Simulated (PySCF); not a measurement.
## TiO: one change and its effect

System: TiO, multiplicity 3.
Method of run 1: UKS PBE-D4/def2-TZVPP (PySCF 2.14.0).

Text and figures count atoms from 1; the logs count them from 0 in places.

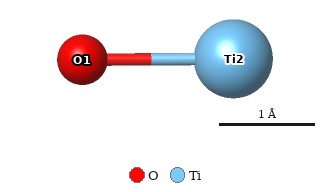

Figure 1. The structure as given in the input (ball-and-stick view, seen at a tilt; atoms are numbered from 1 in the order of the input). Sticks mark near contacts.

**Input, run 1**
```python
import json, numpy as np
from pyscf import gto, scf, dft, mp, cc, lib
mol = gto.M(atom="""
O      0.000003    -0.000004     0.039533
Ti    -0.000003     0.000004     1.636369
""", basis='def2-TZVPP', charge=0, spin=2, verbose=3, max_memory=4000)
def mean_field(mol):
    mf = dft.UKS(mol, xc='pbe')
    mf.grids.level = 3
    mf.disp = "d4"
    mf.conv_tol = 1e-9; mf.chkfile = None; mf.max_cycle = 100
    return mf
last = {}
def solved(mol):
    mf = mean_field(mol); mf.kernel(last.get('dm'))
    if not mf.converged: mf = mf.newton().run(mf.mo_coeff, mf.mo_occ).undo_soscf()
    for _ in range(2 if mol.verbose or not last else 0):   # follow an internal instability downhill
        mo, _, stable, _ = mf.stability(return_status=True)
        if stable: break
        mf.kernel(mf.make_rdm1(mo, mf.mo_occ))
        if not mf.converged: mf = mf.newton().run(mf.mo_coeff, mf.mo_occ).undo_soscf()
    assert mf.converged
    last['dm'] = mf.make_rdm1()
    return mf
out = {}
def energy(mol, gradient=False):
    mf = out['mf'] = solved(mol)
    e = mf.e_tot
    out.update(e=e, ref=mf.e_tot)
    if not gradient: return e
    return e, mf.nuc_grad_method().kernel()
from pyscf.geomopt import as_pyscf_method, geometric_solver
def step(mol):
    mol.verbose = 0; e, g = energy(mol, True)
    print('step  E = %.8f Eh   largest gradient = %.2e Eh/bohr' % (e, abs(g).max()), flush=True); out.setdefault('path', []).append(e)
    return e, g
done, mol = geometric_solver.kernel(as_pyscf_method(mol, step), maxsteps=150, convergence_gmax=3.9e-05, convergence_grms=2.6e-05, convergence_dmax=0.002, convergence_drms=1.3e-03, convergence_energy=1e-06, logIni='quiet.ini')
assert done
print('relaxation converged; final geometry (angstrom):')
print(mol.tostring('raw'))
mol.verbose = 3
print('Total energy: %.8f Eh' % energy(mol))
mf = out.pop('mf')
out['s2'] = mf.spin_square()[0]
out['dipole'] = mf.dip_moment(unit='Debye').tolist()
out['x'] = mol.atom_coords(unit='angstrom').tolist()
json.dump(out, open('result.json', 'w'))
```

Launched with:
```bash
OMP_NUM_THREADS=2 python input.py
```

Hardware: 2 threads of Arm Neoverse V2, 24 GiB of memory available, shared host.

**Output (run 1)**
```
step  E = -924.41816506 Eh   largest gradient = 1.70e-02 Eh/bohr
step  E = -924.41845241 Eh   largest gradient = 7.86e-04 Eh/bohr
step  E = -924.41845303 Eh   largest gradient = 4.40e-05 Eh/bohr
step  E = -924.41845303 Eh   largest gradient = 1.27e-05 Eh/bohr
relaxation converged; final geometry (angstrom):
O           0.00000311       -0.00000413        0.02977754
Ti         -0.00000306        0.00000406        1.64483800
converged SCF energy = -924.418453035072  <S^2> = 2.011431  2S+1 = 3.007611
<class 'pyscf.dft.uks.UKS'> wavefunction is stable in the internal stability analysis
Total energy: -924.41845304 Eh
Dipole moment(X, Y, Z, Debye): -0.00001,  0.00002,  3.26602
```

For run 2 the input was changed thus:
```diff
-    mf = dft.UKS(mol, xc='pbe')
+    mf = dft.UKS(mol, xc='b3lyp')
```

How does run 2 compare with run 1?

The total energies belong to different methods, so their difference says nothing on which is more stable or more accurate. The functional changes from PBE to b3lyp.

**Output (run 2)**
```
step  E = -924.72284678 Eh   largest gradient = 1.26e-02 Eh/bohr
step  E = -924.72299956 Eh   largest gradient = 1.35e-04 Eh/bohr
step  E = -924.72299958 Eh   largest gradient = 1.45e-05 Eh/bohr
relaxation converged; final geometry (angstrom):
O           0.00000352       -0.00000400        0.03267908
Ti         -0.00000350        0.00000398        1.64249580
converged SCF energy = -924.722999575473  <S^2> = 2.0108008  2S+1 = 3.0071919
<class 'pyscf.dft.uks.UKS'> wavefunction is stable in the internal stability analysis
Total energy: -924.72299958 Eh
Dipole moment(X, Y, Z, Debye): -0.00002,  0.00002,  3.64361
```

**The two runs side by side**

```csv
quantity,run 1,run 2
outcome,converged,converged
total energy (hartree),−924.418453,−924.723000
⟨S²⟩,2.011,2.011
wall time (shared host),71 s,67 s
```
